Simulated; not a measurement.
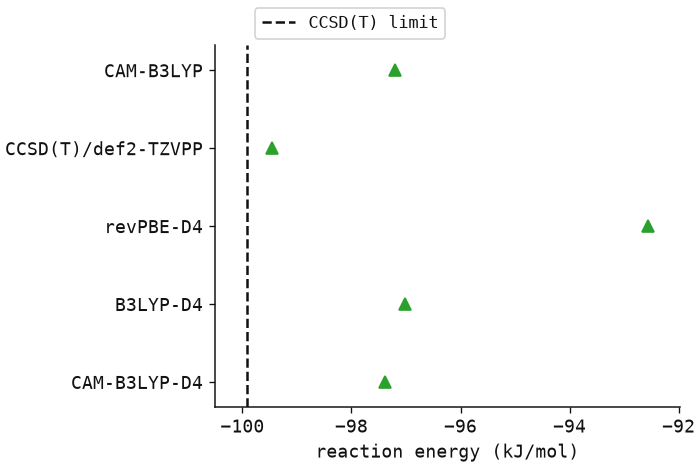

Electronic reaction energy of AlBH₂OF₂ (O[B](F)[AlH][F]) + HBr (Br) → BHOBrF (OB(F)Br) + AlH₂F ([F][AlH2]) (SMILES in brackets) at several levels (functionals in def2-TZVPP unless a basis is named), isolated molecules at PBE0-D4 triple-zeta geometries, minima by their frequencies, no zero-point or thermal terms. The line is frozen-core CCSD(T) at the basis limit (MP2 extrapolated from triple and quadruple zeta, plus CCSD(T) less MP2 in a smaller set). No dispersion term is added to CAM-B3LYP. The distance of CCSD(T)/def2-TZVPP to the limit includes basis error.

Q: Which level comes closest to the line (CCSD(T) limit), and which misses most?

A: Closest CCSD(T)/def2-TZVPP (−99.5 kJ/mol), against −99.9 kJ/mol; farthest revPBE-D4 (−92.6 kJ/mol).

Q: What do zero-point energy and temperature add?

A: Zero-point change 1.7 kJ/mol; at 298.15 K and 1 bar the CCSD(T) limit plus thermal terms gives an enthalpy of reaction of −101.5 and a free energy of −101.4 kJ/mol (harmonic PBE0-D4 modes, ideal gas).

Caveats: no scalar relativity up to krypton; outer-core shells are correlated without core-valence functions, which makes the correlated values less sure; one conformer of each flexible molecule.
